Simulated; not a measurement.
AgH₁₂O₆F: molecular dynamics (part 1 of 2)

- system: AgH₁₂O₆F (disordered cell, 20 atoms in the cell)
- method: DFT PBE, scalar-relativistic, plane waves, PAW, no spin polarisation

It belongs to a series of runs on one base structure; here: dynamics from the start.

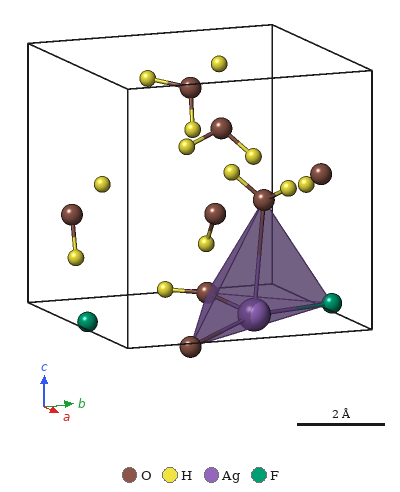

**Figure 1.** The structure as given in the input (polyhedral view of the cell of the calculation, seen slightly off an axis; polyhedra are completed across the faces of the cell).

### The input
```yaml
crystal:
  lattice:
    - [6.073178, 0.0, 0.0]
    - [0.0, 6.073178, 0.0]
    - [0.0, 0.0, 6.073178]
  atoms:
    - { symbol: O, position: [0.17652857, 0.66172894, 0.02138841] }
    - { symbol: H, position: [0.11662615, 0.73486408, -0.11135554] }
    - { symbol: H, position: [0.09312495, 0.52398994, 0.02956554] }
    - { symbol: O, position: [0.00242966, 0.79074236, 0.6156652] }
    - { symbol: H, position: [0.0898289, 0.8861698, 0.51597498] }
    - { symbol: H, position: [0.02738416, 0.63892415, 0.55985998] }
    - { symbol: O, position: [0.59258163, 0.72349638, 0.44822901] }
    - { symbol: H, position: [0.73701379, 0.76525959, 0.51578828] }
    - { symbol: H, position: [0.53030452, 0.6177296, 0.5516416] }
    - { symbol: O, position: [-0.01483112, 0.36441513, 0.4900087] }
    - { symbol: H, position: [-0.10568835, 0.36460056, 0.35855638] }
    - { symbol: H, position: [0.10758246, 0.2601053, 0.45642404] }
    - { symbol: O, position: [0.75128964, 0.35880261, 0.93580645] }
    - { symbol: H, position: [0.806357, 0.34479938, 0.78496034] }
    - { symbol: H, position: [0.6525115, 0.22375763, 0.96388562] }
    - { symbol: O, position: [0.2879142, 0.06246975, 0.38537732] }
    - { symbol: H, position: [0.34046163, 0.05713495, 0.22914318] }
    - { symbol: H, position: [0.40384644, -0.02599845, 0.45695485] }
    - { symbol: Ag, position: [0.59229745, 0.68362823, 1.0087789] }
    - { symbol: F, position: [0.50699944, 0.03672468, 1.01222057] }
basis:
  ecutwfc: 420.0
kpoints:
  mp_grid: { grid: [1, 1, 1] }
hamiltonian:
  xc: pbe
scf:
  occupations: { method: fermi_dirac, width: 0.05 }
  lower_state_search: "off"
md:
  timestep: 0.75
  n_steps: 300
  ensemble: nvt_langevin
  temperature: 250.0
  initial_velocities: maxwell_boltzmann
  seed: 321476
  friction: 0.02
```

Hardware: 1 thread of AMD EPYC (Zen 3), 16 GiB of memory available, shared host.

Command:
```bash
dft run input.yaml --threads 1 --pin off --max-ram 3072MiB --backend cpu --events-out ev --progress --plain --runs-dir out
```

### The program's output
```
Warning: md: disabling space-group detection — thermal motion breaks the input geometry's symmetry, so no spatial operation reduces the k-mesh or symmetrises the density; time reversal is kept, so that k and −k are solved as one point where they differ and the mesh holds both, and exact exchange and, on two spinor components, a DFT+U term hold to it where the run has them: on two components no moment then forms, and a state that bears one, which a typed moment (crystal.atoms[].spin; refused beside efield: under a hybrid functional) reaches, can lie lower, under hf by electronvolts; crystal.symmetry.detect: false (a key that needs symmetry detection or time reversal refuses this as the deck is read) with time_reversal: false beside it drops time reversal too
Engine: dft, x86_64-unknown-linux-gnu
Pseudopotentials: kind: paw
Pseudopotential: O, paw, valence charge 6, recommended cutoff 420 eV (normal), O.paw
Pseudopotential: H, paw, valence charge 1, recommended cutoff 420 eV (normal), H.paw
Pseudopotential: Ag, paw, valence charge 19, recommended cutoff 420 eV (normal), Ag.paw
Pseudopotential: F, paw, valence charge 7, recommended cutoff 420 eV (normal), F.paw
Functional definition: PBE
  parameter kappa = 0.804
  parameter beta = 0.06672455060314922
  exchange = pbe_x(kappa = kappa, mu = beta*pi^2/3)
  correlation = pbe_c(beta = beta)
Crystal: 20 atoms, lattice volume = 224.000 Å³
Basis set: ecut = 420 eV, 4385 PW (Γ), exchange–correlation on 90×90×90 points (8 copies of the dense FFT grid, shifted against one another)
Bands: 57, of which v1, the nominal top of the filled ones, is band 37 counted from 1 (36 counted from 0)
Symmetry: 1 space group operations
k-points: 1
Non-local potential: O, projectors of the file, l = 0: 2, l = 1: 2, l = 2: 1
Non-local potential: H, projectors of the file, l = 0: 2, l = 1: 1
Non-local potential: Ag, projectors of the file, l = 0: 3, l = 1: 2, l = 2: 2, l = 3: 1
Non-local potential: F, projectors of the file, l = 0: 2, l = 1: 2, l = 2: 1
PAW form: soft (Blöchl's): semilocal exchange-correlation on the pseudo side does not see the compensation charge
PAW one-centre angular grid: O, 110 points (default); XC on 64 Gauss nodes
PAW one-centre angular grid: H, 110 points (default); XC on 64 Gauss nodes
PAW one-centre angular grid: Ag, 590 points (default); XC on 64 Gauss nodes
PAW one-centre angular grid: F, 110 points (default); XC on 64 Gauss nodes
Initial density: superposition of atomic densities (neutral atoms: chi_scale 0, normalization atom), corrected by the library's trained network
Initial wavefunctions: pseudopotential atomic-orbital guess
Functional: x = pbe(κ = 0.804, μ = 0.2195149727645171), c = pbe(β = 0.06672455060314922)
SCF iter   1: F=—  HF=-11995.986005 eV  |F-HF|=—  |Δ(HF+E_count)|=         —  Δρ=5.54e-3  dr2=7.24e-2  ethr=1.77e-3  ⟨swp⟩=6.0  Hψ=246  notcnv=0  defer=4
preconditioner: auto → Resta (q_TF=auto, 2.268 Å⁻¹)  ε∞=2.5  [insulator: Δε(μ)=2.838 eV  Ē_g=16.275 eV  σ=0.050 eV  W_gap=1.00  n_scr=32 (ndim 8)  ℏωp=20.2 eV  f_vac=0.297  D(μ)=0.00/eV (n_scr^D=0)  ε∞_Penn≈2.5]
SCF iter   2: F=—  HF=-11995.966411 eV  |F-HF|=—  |Δ(HF+E_count)|=   1.96e-2  Δρ=2.54e-3  dr2=9.14e-3  ethr=9.79e-5  ⟨swp⟩=3.0  Hψ=110  notcnv=0  defer=13
SCF iter   3: F=—  HF=-11995.962971 eV  |F-HF|=—  |Δ(HF+E_count)|=   3.44e-3  Δρ=1.03e-3  dr2=2.78e-3  ethr=1.23e-5  ⟨swp⟩=2.0  Hψ=80  notcnv=0  defer=13
SCF iter   4: F=—  HF=-11995.962168 eV  |F-HF|=—  |Δ(HF+E_count)|=   8.03e-4  Δρ=3.26e-4  dr2=2.41e-4  ethr=3.76e-6  ⟨swp⟩=2.0  Hψ=66  notcnv=0  defer=13
SCF iter   5: F=—  HF=-11995.962185 eV  |F-HF|=—  |Δ(HF+E_count)|=   1.71e-5  Δρ=2.04e-4  dr2=7.13e-5  ethr=3.25e-7  ⟨swp⟩=3.0  Hψ=78  notcnv=0  defer=13
SCF iter   6: F=—  HF=-11995.962072 eV  |F-HF|=—  |Δ(HF+E_count)|=   1.13e-4  Δρ=4.84e-5  dr2=4.02e-6  ethr=9.64e-8  ⟨swp⟩=3.0  Hψ=78  notcnv=0  defer=13
SCF iter   7: F=—  HF=-11995.962127 eV  |F-HF|=—  |Δ(HF+E_count)|=   5.47e-5  Δρ=1.68e-5  dr2=4.45e-7  ethr=5.43e-9  ⟨swp⟩=2.0  Hψ=77  notcnv=0  defer=13
SCF iter   8: F=—  HF=-11995.962127 eV  |F-HF|=—  |Δ(HF+E_count)|=   8.65e-8  Δρ=5.63e-6  dr2=6.28e-8  ethr=6.01e-10  ⟨swp⟩=2.0  Hψ=76  notcnv=0  defer=13
SCF iter   9: F=-11995.962127 eV  HF=-11995.962127 eV  |F-HF|=3.78e-9  |Δ(HF+E_count)|=   2.32e-8  Δρ=1.40e-6  dr2=4.73e-9  ethr=2.70e-11  ⟨swp⟩=5.0  Hψ=172  notcnv=0
SCF 1 converged in 9 iterations: F = -11995.962127 eV  dr2 = 4.73e-9
  greatest PAW one-centre occupation: 1.000 electrons in one spin orbital (limit 2), on the Ag atom at site 18 (counted from 0), in its partial waves of l = 0
md step     0: t =     0.00 fs  T =   237.5 K  F+E_penalty+E_count = -11995.96212669 eV  E_kin = 0.613985 eV  (9 SCF iters)
Initial density: handed on by an earlier stage of this run
Initial wavefunctions: those handed on with the density
iter 1 solved again at ethr=2.22e-5 eV; its pass at ethr=3.10e-3 eV (dr2=1.64e-2 eV) is discarded
SCF iter   1: F=—  HF=-11995.933400 eV  |F-HF|=—  |Δ(HF+E_count)|=         —  Δρ=3.85e-3  dr2=1.79e-2  ethr=2.22e-5  ⟨swp⟩=3.0  Hψ=240  notcnv=0
preconditioner: auto → Resta (q_TF=auto, 2.268 Å⁻¹)  ε∞=2.5  [insulator: Δε(μ)=2.980 eV  Ē_g=16.355 eV  σ=0.050 eV  W_gap=1.00  n_scr=32 (ndim 8)  ℏωp=20.2 eV  f_vac=0.303  D(μ)=0.00/eV (n_scr^D=0)  ε∞_Penn≈2.5]
SCF iter   2: F=—  HF=-11995.930141 eV  |F-HF|=—  |Δ(HF+E_count)|=   3.26e-3  Δρ=1.54e-3  dr2=2.04e-3  ethr=2.22e-5  ⟨swp⟩=2.0  Hψ=107  notcnv=0
SCF iter   3: F=—  HF=-11995.930052 eV  |F-HF|=—  |Δ(HF+E_count)|=   8.95e-5  Δρ=7.34e-4  dr2=4.91e-4  ethr=2.75e-6  ⟨swp⟩=2.0  Hψ=76  notcnv=0
SCF iter   4: F=—  HF=-11995.930109 eV  |F-HF|=—  |Δ(HF+E_count)|=   5.70e-5  Δρ=1.11e-4  dr2=3.15e-5  ethr=6.63e-7  ⟨swp⟩=3.0  Hψ=86  notcnv=0
SCF iter   5: F=—  HF=-11995.930023 eV  |F-HF|=—  |Δ(HF+E_count)|=   8.58e-5  Δρ=5.73e-5  dr2=7.58e-6  ethr=4.26e-8  ⟨swp⟩=2.0  Hψ=82  notcnv=0
SCF iter   6: F=—  HF=-11995.930106 eV  |F-HF|=—  |Δ(HF+E_count)|=   8.32e-5  Δρ=1.26e-5  dr2=4.66e-7  ethr=1.02e-8  ⟨swp⟩=2.0  Hψ=76  notcnv=0
SCF iter   7: F=—  HF=-11995.930106 eV  |F-HF|=—  |Δ(HF+E_count)|=   1.07e-7  Δρ=9.21e-6  dr2=1.39e-7  ethr=6.30e-10  ⟨swp⟩=2.0  Hψ=87  notcnv=0
SCF iter   8: F=-11995.930106 eV  HF=-11995.930106 eV  |F-HF|=1.12e-9  |Δ(HF+E_count)|=   3.22e-8  Δρ=1.66e-6  dr2=6.34e-9  ethr=2.70e-11  ⟨swp⟩=3.0  Hψ=217  notcnv=0
SCF 2 converged in 8 iterations: F = -11995.930106 eV  dr2 = 6.34e-9
md step     1: t =     0.75 fs  T =   238.9 K  F+E_penalty+E_count = -11995.93010616 eV  E_kin = 0.617732 eV  (8 SCF iters)
[... from here on the SCF iterations and repeated set-up lines of each step are left out, up to the last step ...]
md step     2: t =     1.50 fs  T =   204.5 K  F+E_penalty+E_count = -11995.84400295 eV  E_kin = 0.528570 eV  (8 SCF iters)
md step     3: t =     2.25 fs  T =   174.0 K  F+E_penalty+E_count = -11995.76409371 eV  E_kin = 0.449753 eV  (8 SCF iters)
md step     4: t =     3.00 fs  T =   165.0 K  F+E_penalty+E_count = -11995.74581136 eV  E_kin = 0.426452 eV  (8 SCF iters)
md step     5: t =     3.75 fs  T =   180.9 K  F+E_penalty+E_count = -11995.77562218 eV  E_kin = 0.467544 eV  (6 SCF iters)
md step     6: t =     4.50 fs  T =   211.6 K  F+E_penalty+E_count = -11995.79805187 eV  E_kin = 0.546908 eV  (6 SCF iters)
md step     7: t =     5.25 fs  T =   215.5 K  F+E_penalty+E_count = -11995.77282304 eV  E_kin = 0.557019 eV  (7 SCF iters)
md step     8: t =     6.00 fs  T =   191.9 K  F+E_penalty+E_count = -11995.70817378 eV  E_kin = 0.496213 eV  (7 SCF iters)
md step     9: t =     6.75 fs  T =   172.7 K  F+E_penalty+E_count = -11995.64502947 eV  E_kin = 0.446542 eV  (6 SCF iters)
md step    10: t =     7.50 fs  T =   154.7 K  F+E_penalty+E_count = -11995.62414619 eV  E_kin = 0.399872 eV  (8 SCF iters)
md step    11: t =     8.25 fs  T =   167.4 K  F+E_penalty+E_count = -11995.65729138 eV  E_kin = 0.432848 eV  (6 SCF iters)
md step    12: t =     9.00 fs  T =   188.8 K  F+E_penalty+E_count = -11995.70794035 eV  E_kin = 0.488100 eV  (6 SCF iters)
md step    13: t =     9.75 fs  T =   187.4 K  F+E_penalty+E_count = -11995.73248704 eV  E_kin = 0.484405 eV  (7 SCF iters)
md step    14: t =    10.50 fs  T =   193.7 K  F+E_penalty+E_count = -11995.71951667 eV  E_kin = 0.500732 eV  (7 SCF iters)
md step    15: t =    11.25 fs  T =   176.2 K  F+E_penalty+E_count = -11995.68698720 eV  E_kin = 0.455440 eV  (7 SCF iters)
md step    16: t =    12.00 fs  T =   177.4 K  F+E_penalty+E_count = -11995.67447848 eV  E_kin = 0.458515 eV  (7 SCF iters)
md step    17: t =    12.75 fs  T =   186.8 K  F+E_penalty+E_count = -11995.68790526 eV  E_kin = 0.482818 eV  (7 SCF iters)
md step    18: t =    13.50 fs  T =   194.3 K  F+E_penalty+E_count = -11995.69561817 eV  E_kin = 0.502351 eV  (7 SCF iters)
md step    19: t =    14.25 fs  T =   177.8 K  F+E_penalty+E_count = -11995.67973148 eV  E_kin = 0.459556 eV  (7 SCF iters)
md step    20: t =    15.00 fs  T =   175.9 K  F+E_penalty+E_count = -11995.65301597 eV  E_kin = 0.454831 eV  (8 SCF iters)
md step    21: t =    15.75 fs  T =   157.2 K  F+E_penalty+E_count = -11995.63420878 eV  E_kin = 0.406494 eV  (7 SCF iters)
md step    22: t =    16.50 fs  T =   156.7 K  F+E_penalty+E_count = -11995.62781124 eV  E_kin = 0.405183 eV  (7 SCF iters)
md step    23: t =    17.25 fs  T =   153.3 K  F+E_penalty+E_count = -11995.62507613 eV  E_kin = 0.396322 eV  (7 SCF iters)
md step    24: t =    18.00 fs  T =   149.1 K  F+E_penalty+E_count = -11995.62952081 eV  E_kin = 0.385335 eV  (7 SCF iters)
md step    25: t =    18.75 fs  T =   146.9 K  F+E_penalty+E_count = -11995.64141040 eV  E_kin = 0.379859 eV  (7 SCF iters)
md step    26: t =    19.50 fs  T =   146.1 K  F+E_penalty+E_count = -11995.64089338 eV  E_kin = 0.377656 eV  (7 SCF iters)
md step    27: t =    20.25 fs  T =   148.7 K  F+E_penalty+E_count = -11995.61264751 eV  E_kin = 0.384446 eV  (7 SCF iters)
md step    28: t =    21.00 fs  T =   134.1 K  F+E_penalty+E_count = -11995.57267714 eV  E_kin = 0.346596 eV  (7 SCF iters)
md step    29: t =    21.75 fs  T =   125.2 K  F+E_penalty+E_count = -11995.55618125 eV  E_kin = 0.323692 eV  (6 SCF iters)
md step    30: t =    22.50 fs  T =   141.1 K  F+E_penalty+E_count = -11995.57775750 eV  E_kin = 0.364746 eV  (8 SCF iters)
md step    31: t =    23.25 fs  T =   172.8 K  F+E_penalty+E_count = -11995.61456303 eV  E_kin = 0.446720 eV  (7 SCF iters)
md step    32: t =    24.00 fs  T =   185.1 K  F+E_penalty+E_count = -11995.62166165 eV  E_kin = 0.478578 eV  (6 SCF iters)
md step    33: t =    24.75 fs  T =   186.7 K  F+E_penalty+E_count = -11995.58555538 eV  E_kin = 0.482529 eV  (7 SCF iters)
md step    34: t =    25.50 fs  T =   197.3 K  F+E_penalty+E_count = -11995.54227606 eV  E_kin = 0.509973 eV  (7 SCF iters)
md step    35: t =    26.25 fs  T =   204.6 K  F+E_penalty+E_count = -11995.52102447 eV  E_kin = 0.529048 eV  (7 SCF iters)
md step    36: t =    27.00 fs  T =   211.3 K  F+E_penalty+E_count = -11995.52189386 eV  E_kin = 0.546249 eV  (7 SCF iters)
md step    37: t =    27.75 fs  T =   212.7 K  F+E_penalty+E_count = -11995.52681548 eV  E_kin = 0.549849 eV  (6 SCF iters)
md step    38: t =    28.50 fs  T =   219.9 K  F+E_penalty+E_count = -11995.52307715 eV  E_kin = 0.568409 eV  (7 SCF iters)
md step    39: t =    29.25 fs  T =   224.2 K  F+E_penalty+E_count = -11995.52056583 eV  E_kin = 0.579599 eV  (6 SCF iters)
md step    40: t =    30.00 fs  T =   221.2 K  F+E_penalty+E_count = -11995.51579753 eV  E_kin = 0.571729 eV  (8 SCF iters)
md step    41: t =    30.75 fs  T =   215.9 K  F+E_penalty+E_count = -11995.50347137 eV  E_kin = 0.558068 eV  (7 SCF iters)
md step    42: t =    31.50 fs  T =   231.0 K  F+E_penalty+E_count = -11995.50097125 eV  E_kin = 0.597259 eV  (7 SCF iters)
md step    43: t =    32.25 fs  T =   223.8 K  F+E_penalty+E_count = -11995.51754471 eV  E_kin = 0.578650 eV  (7 SCF iters)
md step    44: t =    33.00 fs  T =   216.2 K  F+E_penalty+E_count = -11995.53925604 eV  E_kin = 0.558971 eV  (7 SCF iters)
md step    45: t =    33.75 fs  T =   218.3 K  F+E_penalty+E_count = -11995.54357109 eV  E_kin = 0.564305 eV  (7 SCF iters)
md step    46: t =    34.50 fs  T =   212.6 K  F+E_penalty+E_count = -11995.51904135 eV  E_kin = 0.549572 eV  (7 SCF iters)
md step    47: t =    35.25 fs  T =   204.5 K  F+E_penalty+E_count = -11995.47855004 eV  E_kin = 0.528670 eV  (6 SCF iters)
md step    48: t =    36.00 fs  T =   198.6 K  F+E_penalty+E_count = -11995.44479818 eV  E_kin = 0.513338 eV  (7 SCF iters)
md step    49: t =    36.75 fs  T =   182.6 K  F+E_penalty+E_count = -11995.43279481 eV  E_kin = 0.472036 eV  (6 SCF iters)
md step    50: t =    37.50 fs  T =   190.9 K  F+E_penalty+E_count = -11995.43617380 eV  E_kin = 0.493630 eV  (8 SCF iters)
md step    51: t =    38.25 fs  T =   184.3 K  F+E_penalty+E_count = -11995.43302918 eV  E_kin = 0.476450 eV  (7 SCF iters)
md step    52: t =    39.00 fs  T =   189.3 K  F+E_penalty+E_count = -11995.41765473 eV  E_kin = 0.489298 eV  (7 SCF iters)
md step    53: t =    39.75 fs  T =   190.2 K  F+E_penalty+E_count = -11995.39004123 eV  E_kin = 0.491744 eV  (7 SCF iters)
md step    54: t =    40.50 fs  T =   176.1 K  F+E_penalty+E_count = -11995.36884417 eV  E_kin = 0.455298 eV  (7 SCF iters)
md step    55: t =    41.25 fs  T =   193.1 K  F+E_penalty+E_count = -11995.37863519 eV  E_kin = 0.499159 eV  (7 SCF iters)
md step    56: t =    42.00 fs  T =   207.2 K  F+E_penalty+E_count = -11995.42239273 eV  E_kin = 0.535716 eV  (7 SCF iters)
md step    57: t =    42.75 fs  T =   231.7 K  F+E_penalty+E_count = -11995.48221109 eV  E_kin = 0.598879 eV  (7 SCF iters)
md step    58: t =    43.50 fs  T =   231.9 K  F+E_penalty+E_count = -11995.52162400 eV  E_kin = 0.599417 eV  (7 SCF iters)
md step    59: t =    44.25 fs  T =   253.6 K  F+E_penalty+E_count = -11995.51612450 eV  E_kin = 0.655672 eV  (7 SCF iters)
md step    60: t =    45.00 fs  T =   224.8 K  F+E_penalty+E_count = -11995.47433473 eV  E_kin = 0.581152 eV  (8 SCF iters)
md step    61: t =    45.75 fs  T =   216.2 K  F+E_penalty+E_count = -11995.43309085 eV  E_kin = 0.558852 eV  (7 SCF iters)
md step    62: t =    46.50 fs  T =   199.8 K  F+E_penalty+E_count = -11995.40275065 eV  E_kin = 0.516565 eV  (6 SCF iters)
md step    63: t =    47.25 fs  T =   203.7 K  F+E_penalty+E_count = -11995.38866977 eV  E_kin = 0.526511 eV  (7 SCF iters)
md step    64: t =    48.00 fs  T =   214.1 K  F+E_penalty+E_count = -11995.38441323 eV  E_kin = 0.553436 eV  (7 SCF iters)
md step    65: t =    48.75 fs  T =   200.0 K  F+E_penalty+E_count = -11995.37519985 eV  E_kin = 0.517145 eV  (7 SCF iters)
md step    66: t =    49.50 fs  T =   196.3 K  F+E_penalty+E_count = -11995.35593363 eV  E_kin = 0.507590 eV  (7 SCF iters)
md step    67: t =    50.25 fs  T =   192.3 K  F+E_penalty+E_count = -11995.32395926 eV  E_kin = 0.497162 eV  (7 SCF iters)
md step    68: t =    51.00 fs  T =   194.4 K  F+E_penalty+E_count = -11995.30329463 eV  E_kin = 0.502682 eV  (7 SCF iters)
md step    69: t =    51.75 fs  T =   194.3 K  F+E_penalty+E_count = -11995.32856012 eV  E_kin = 0.502250 eV  (7 SCF iters)
md step    70: t =    52.50 fs  T =   221.5 K  F+E_penalty+E_count = -11995.39036102 eV  E_kin = 0.572724 eV  (8 SCF iters)
md step    71: t =    53.25 fs  T =   251.9 K  F+E_penalty+E_count = -11995.44390961 eV  E_kin = 0.651207 eV  (7 SCF iters)
md step    72: t =    54.00 fs  T =   237.2 K  F+E_penalty+E_count = -11995.44728726 eV  E_kin = 0.613318 eV  (7 SCF iters)
md step    73: t =    54.75 fs  T =   219.0 K  F+E_penalty+E_count = -11995.39909566 eV  E_kin = 0.566259 eV  (7 SCF iters)
md step    74: t =    55.50 fs  T =   185.4 K  F+E_penalty+E_count = -11995.34704513 eV  E_kin = 0.479196 eV  (7 SCF iters)
md step    75: t =    56.25 fs  T =   172.5 K  F+E_penalty+E_count = -11995.34137334 eV  E_kin = 0.445931 eV  (7 SCF iters)
md step    76: t =    57.00 fs  T =   195.9 K  F+E_penalty+E_count = -11995.40317822 eV  E_kin = 0.506312 eV  (7 SCF iters)
md step    77: t =    57.75 fs  T =   228.3 K  F+E_penalty+E_count = -11995.47845387 eV  E_kin = 0.590304 eV  (7 SCF iters)
SCF 300 converged in 7 iterations: F = -11995.459252 eV  dr2 = 4.64e-9
md step   299: t =   224.25 fs  T =   265.8 K  F+E_penalty+E_count = -11995.45925227 eV  E_kin = 0.687119 eV  (7 SCF iters)
iter 1 solved again at ethr=1.37e-5 eV; its pass at ethr=3.10e-3 eV (dr2=1.01e-2 eV) is discarded
SCF iter   1: F=—  HF=-11995.479906 eV  |F-HF|=—  |Δ(HF+E_count)|=         —  Δρ=3.62e-3  dr2=1.09e-2  ethr=1.37e-5  ⟨swp⟩=3.0  Hψ=300  notcnv=0
preconditioner: auto → Resta (q_TF=auto, 2.268 Å⁻¹)  ε∞=2.6  [insulator: Δε(μ)=3.045 eV  Ē_g=16.184 eV  σ=0.050 eV  W_gap=1.00  n_scr=32 (ndim 8)  ℏωp=20.2 eV  f_vac=0.281  D(μ)=0.00/eV (n_scr^D=0)  ε∞_Penn≈2.6]
SCF iter   2: F=—  HF=-11995.479051 eV  |F-HF|=—  |Δ(HF+E_count)|=   8.55e-4  Δρ=1.70e-3  dr2=2.08e-3  ethr=1.37e-5  ⟨swp⟩=2.0  Hψ=75  notcnv=0
SCF iter   3: F=—  HF=-11995.479326 eV  |F-HF|=—  |Δ(HF+E_count)|=   2.76e-4  Δρ=5.89e-4  dr2=4.22e-4  ethr=2.80e-6  ⟨swp⟩=2.0  Hψ=78  notcnv=0
SCF iter   4: F=—  HF=-11995.479345 eV  |F-HF|=—  |Δ(HF+E_count)|=   1.89e-5  Δρ=1.11e-4  dr2=3.50e-5  ethr=5.70e-7  ⟨swp⟩=2.0  Hψ=86  notcnv=0
SCF iter   5: F=—  HF=-11995.479347 eV  |F-HF|=—  |Δ(HF+E_count)|=   1.65e-6  Δρ=1.01e-4  dr2=1.63e-5  ethr=4.73e-8  ⟨swp⟩=2.0  Hψ=90  notcnv=0
SCF iter   6: F=—  HF=-11995.479314 eV  |F-HF|=—  |Δ(HF+E_count)|=   3.24e-5  Δρ=2.11e-5  dr2=8.04e-7  ethr=2.20e-8  ⟨swp⟩=2.0  Hψ=90  notcnv=0
SCF iter   7: F=—  HF=-11995.479314 eV  |F-HF|=—  |Δ(HF+E_count)|=   1.32e-7  Δρ=1.19e-5  dr2=2.15e-7  ethr=1.09e-9  ⟨swp⟩=2.0  Hψ=90  notcnv=0
SCF iter   8: F=-11995.479314 eV  HF=-11995.479314 eV  |F-HF|=1.09e-8  |Δ(HF+E_count)|=   5.82e-8  Δρ=2.30e-6  dr2=1.06e-8  ethr=2.70e-11  ⟨swp⟩=4.0  Hψ=216  notcnv=0
SCF 301 converged in 8 iterations: F = -11995.479314 eV  dr2 = 1.06e-8
md step   300: t =   225.00 fs  T =   278.2 K  F+E_penalty+E_count = -11995.47931431 eV  E_kin = 0.719234 eV  (8 SCF iters)
```

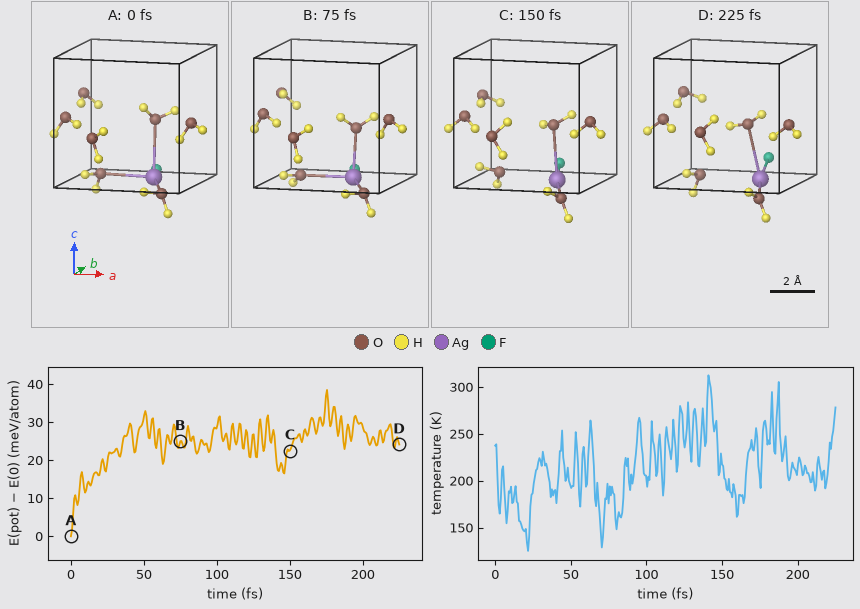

**Figure 2.** Frames of the molecular dynamics (ball-and-stick, simulation cell, seen slightly off an axis) above the curves, on which the letters mark them. The trajectory kept here has 301 frames over 225 fs. The temperature starts at 238 K, ranges from 125 to 313 K and averages 230 K over the second half. The potential energy ends 24.1 meV/atom above its first value. With the common drift removed, the root-mean-square displacement is 0.57 Å, and H18 has moved furthest (1.37 Å).

Timing: the PBE dynamics run behind this (20 atoms in its input) took 4.7 min (wall time) on one thread of AMD EPYC 7R13 (Zen 3). The machine was shared, so the time is rough. The program was a development build.
